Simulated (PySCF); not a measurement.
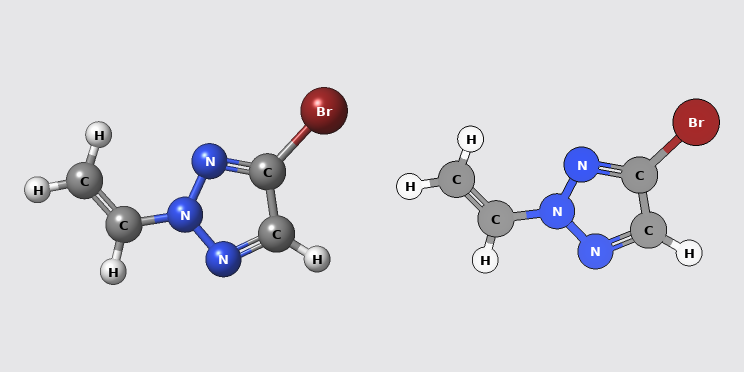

The same structure drawn twice, from different directions.

The computed structure is the end point of a GFN2-xTB optimisation. No frequency run is at hand to confirm it as a minimum.

Description:

It has 12 atoms: 4 carbon, 4 hydrogen, 1 bromine and 3 nitrogen (C4H4BrN3). As SMILES it reads `C=Cn1ncc(Br)n1`. Independent rings (smallest set): 1 of 5 members, 1 of them aromatic. Among its groups: alkene, C–Br bond. The point group is Cs. All atoms lie on one plane. Coordination: 4 C trigonal planar; 1 N trigonal planar; 2 N bent.

More results for the same structure follow; atom numbers are the same in all pictures, views and colours differ.

## Dipole moment

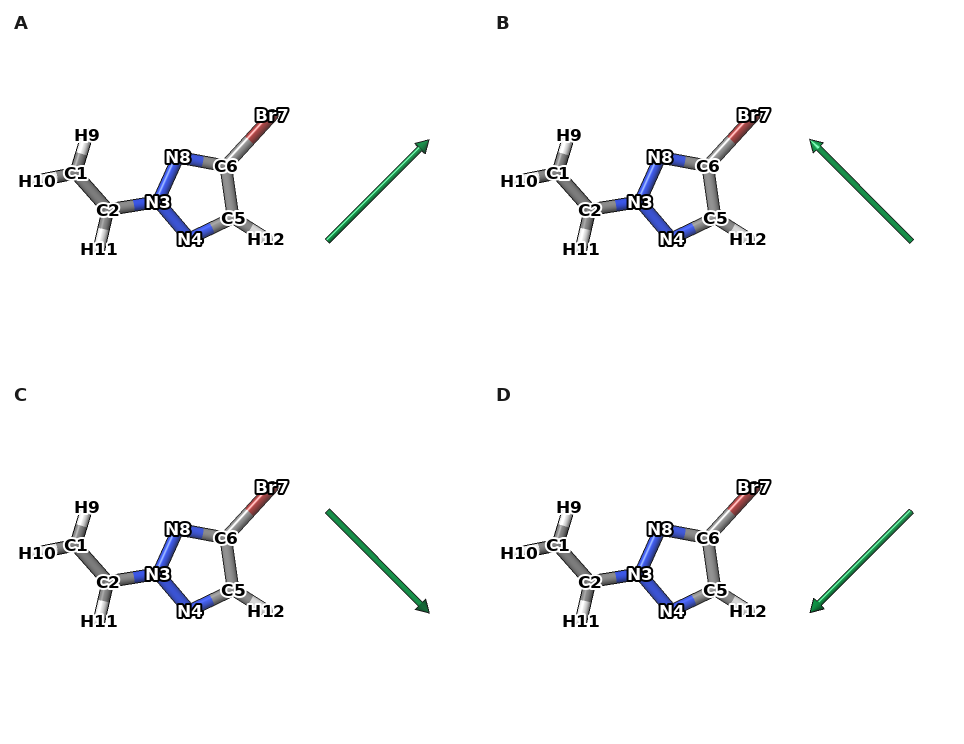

The same molecule four times, each with an arrow. No frequency run is at hand to confirm it as a minimum. Properties computed with CAM-B3LYP/def2-SVPD, gas phase (PySCF 2.14.0).

**Which arrow points along the dipole moment, from the negative to the positive end?**

D. The dipole moment is 1.01 D; it points from the side of Br7 to the side of H10, H11 (the outermost atoms at the two ends).

## Polarisability

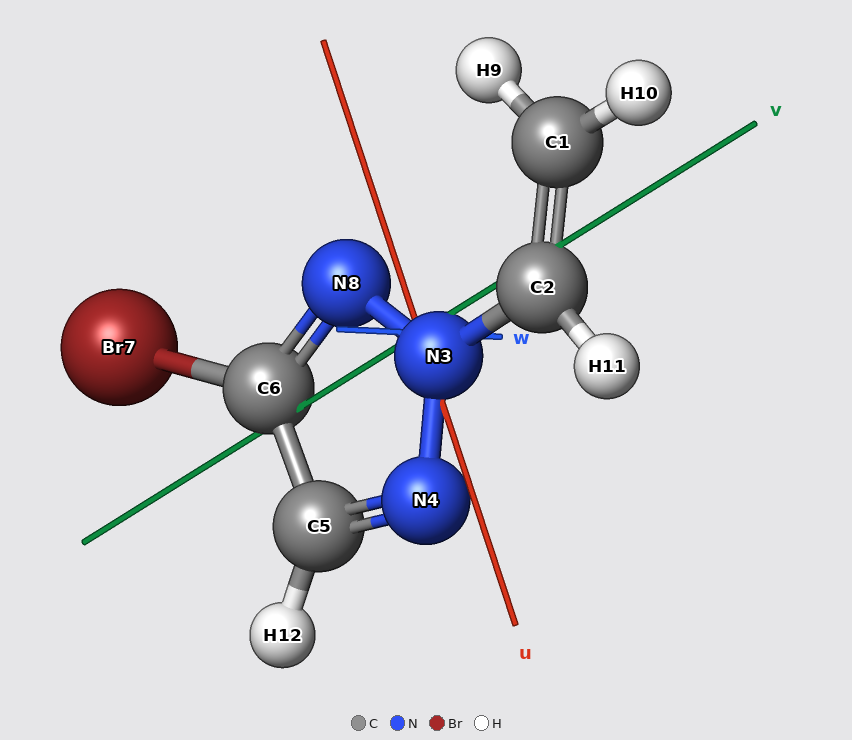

The lines u, v and w are the principal axes of the static dipole polarisability. No frequency run is at hand to confirm it as a minimum. Method: CAM-B3LYP/def2-SVPD (PySCF 2.14.0).

**Along which axis is the molecule most polarisable, and along which least?**

Most along v (in the molecular plane, nearly parallel to the C2–N3 bond), least along w (normal to the molecular plane).

**Give the three principal values.**

u 88.3, v 131.5, w 55.3 bohr³; mean 91.7, anisotropy 66.2 bohr³.

## Excitation

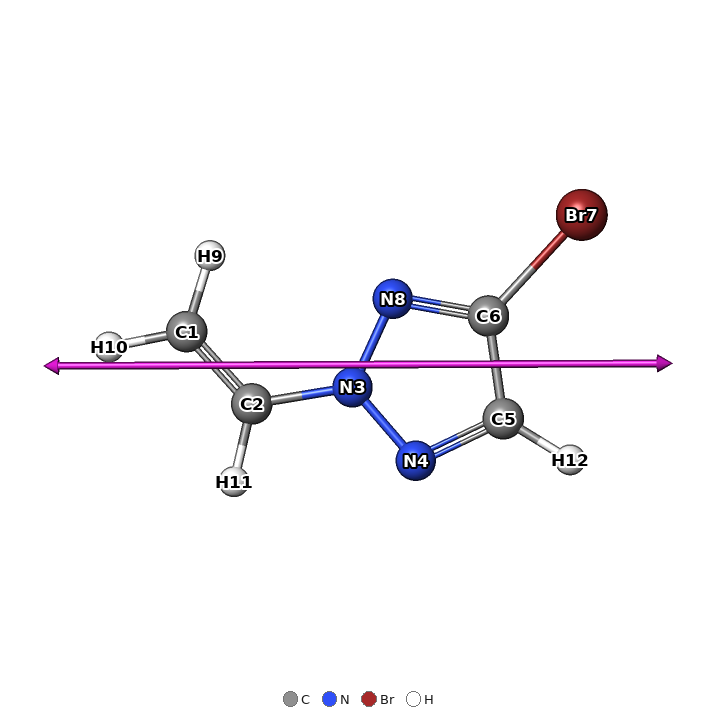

The double arrow shows the direction of the transition dipole to excited singlet state 1 (its length means nothing). No frequency run is at hand to confirm it as a minimum. Properties computed with TDDFT CAM-B3LYP/def2-SVPD, vertical, gas phase, core orbitals frozen in the response (PySCF 2.14.0).

**How is the transition polarised?**

In the molecular plane, nearly parallel to the C2–N3 bond.

**Where does the transition lie, and how strong is it?**

5.25 eV (236 nm), oscillator strength 0.46, mainly HOMO → LUMO (weight 0.96); transition dipole 4.78 D.

The geometry is semi-empirical. Around Br such bond lengths and angles can be off by a tenth of an ångström or more and by several degrees, and values that hang on the shape move with them.

The TDDFT CAM-B3LYP/def2-SVPD run behind this (12 atoms in its input) took 52 s on one thread (processor not recorded).
